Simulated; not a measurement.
# Run report: NS, frequency calculation

- system: NS (Mononitrogen monosulfide), multiplicity 2, SMILES [N]=S
- method: MP2/6-31G*, UHF

The geometry was optimised with MP2/6-31G*. Figures and captions count atoms from 1; the log counts them from 0 in places.

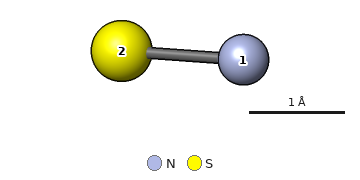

The input geometry (ball-and-stick view, seen at a tilt; atoms are numbered from 1 in the order of the input).

**The input**
```yaml
crystal:
  periodic: [false, false, false]
  atoms:
    - {symbol: N, position_ang: [-0.000000, -0.000000, 0.013641]}
    - {symbol: S, position_ang: [0.000000, 0.000000, 1.449539]}
basis:
  gaussian:
    orbitals: "6-31G*"
magnetization:
  spin_polarized: true
  initial_magnetization: 1
correlation:
  method: mp2
phonons:
  temperatures:
    t_min: 298.15
    t_max: 298.15
    t_step: 1
```

Run as:
```bash
dft run job.yaml --threads 1 --pin off --max-ram 3480MiB --events-out events.jsonl --progress --plain --runs-dir runs
```

**Log**
```
Functional definition: HF
  name "HF"
  exchange = exact_x
  correlation = 0
these checks for a lower state are left out or cut short: cluster_reference
333 factors; integrals over basis functions are off by at most 1.1e-4 eV
mean field evaluation 1: about -12294.9429 eV, gradient 1.5e1 eV
mean field evaluation 2: about -12294.9963 eV, gradient 1.5e1 eV
mean field evaluation 4: about -12296.3320 eV, gradient 2.1e0 eV
mean field evaluation 8: about -12296.4108 eV, gradient 3.6e-1 eV
mean field evaluation 16: about -12296.4884 eV, gradient 4.2e-1 eV
mean field evaluation 32: about -12296.5064 eV, gradient 2.0e-2 eV
mean field evaluation 64: about -12296.4180 eV, gradient 3.4e-1 eV
mean field evaluation 96: about -12295.9300 eV, gradient 3.3e0 eV
mean field evaluation 128: about -12296.5003 eV, gradient 2.8e-1 eV
mean field -12296.50641874 eV, -451.8882760174 hartree, gradient 1.7e-6 eV, S^2 1.002853; 4 other end points of the search recorded, 0 dependent functions left out
6 core orbitals not correlated: weight in the atoms' cores, before any rotation towards them, 1.000 or more for the frozen orbitals, at most 0.000 for the correlated occupied ones
reference -12296.50641874 eV, -451.8882760174 hartree; 6, 5 occupied and 22, 23 virtual orbitals, 333 factors
second order -6.68264772 eV of doubles, -0.00000000 eV of singles
the calculation of the forces begins
these checks for a lower state are left out or cut short: starts, cluster_reference, orbital_swaps, neighbouring_geometries, increment
333 factors; integrals over basis functions are off by at most 1.1e-4 eV
mean field -12296.50643018 eV, -451.8882764376 hartree, gradient 1.2e-6 eV, S^2 1.002859; 0 other end points of the search recorded, 0 dependent functions left out
[... from here on the field's lines of each further geometry are left out, up to the last ...]
6 core orbitals not correlated: weight in the atoms' cores, before any rotation towards them, 1.000 or more for the frozen orbitals, at most 0.000 for the correlated occupied ones
reference -12296.51935597 eV, -451.8887514516 hartree; 6, 5 occupied and 22, 23 virtual orbitals, 333 factors
second order -6.66951560 eV of doubles, -0.00000000 eV of singles
the calculation of the forces begins
these checks for a lower state are left out or cut short: starts, cluster_reference, orbital_swaps, neighbouring_geometries, increment
333 factors; integrals over basis functions are off by at most 1.1e-4 eV
mean field -12296.49308380 eV, -451.8877859672 hartree, gradient 2.4e-6 eV, S^2 0.995636; 0 other end points of the search recorded, 0 dependent functions left out
6 core orbitals not correlated: weight in the atoms' cores, before any rotation towards them, 1.000 or more for the frozen orbitals, at most 0.000 for the correlated occupied ones
reference -12296.49308380 eV, -451.8877859672 hartree; 6, 5 occupied and 22, 23 virtual orbitals, 333 factors
second order -6.69578182 eV of doubles, -0.00000000 eV of singles
the calculation of the forces begins
Total energy: -12303.18906646 eV, -452.1338587914 hartree
Atom 0 at     0.000000     0.000000     0.013641 Å, force     0.000000     0.000000     0.000203 eV/Å
Atom 1 at     0.000000     0.000000     1.449539 Å, force    -0.000000    -0.000000    -0.000203 eV/Å
Dipole moment:    -0.000000    -0.000000     0.456031 e Å
Vibrations: 1331.62 cm⁻¹, zero-point energy 0.082550 eV
Checks for a lower state left out: cluster_reference
```

**Summary**

- outcome: converged
- total energy: −452.133859 hartree
- SCF energy: −451.888276 hartree
- MP2 energy: −452.133859 hartree
- correlation energy: −0.245583 hartree
- basis functions: 34
- largest force: 0.000 eV/Å
- ⟨S²⟩: 1.003
- SCF solution under orbital rotations: stable
- zero-point energy: 0.003034 hartree
- wavenumbers, lowest and highest: 1332 cm⁻¹
- hardware: 1 thread of Arm Neoverse V1, 24 GiB of memory available, shared host
- wall time: 5.4 s
- peak memory: 0.083 GiB

**Notes**

⟨S²⟩ is 1.00 against 0.75 for a pure state: the solution is spin-contaminated.
